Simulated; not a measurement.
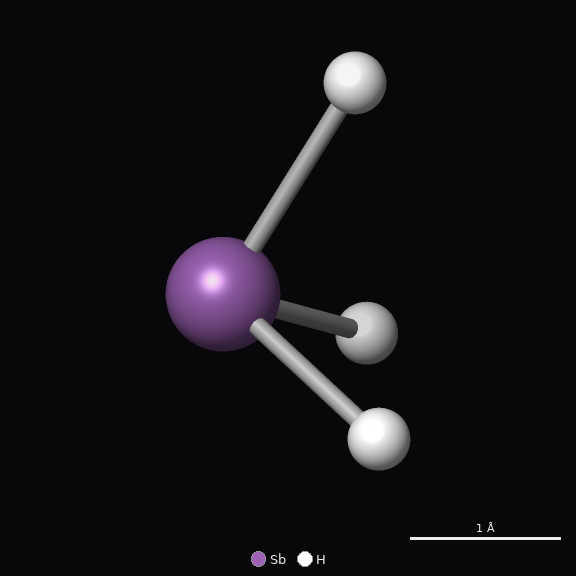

Every bond is drawn as one stick, whatever its order.

Computed geometry: PBE0-D4/def2-TZVP optimisation. No frequency run is at hand to confirm it as a minimum.

Identify the structure.

The molecule is SbH₃. The point group is C3v. Coordination: 1 Sb trigonal pyramidal.

Time and hardware: the PBE0-D4/def2-TZVP relaxation behind this (4 atoms in its input) needed 2.6 s (wall time) on 2 threads (processor not recorded). The program was a development build.
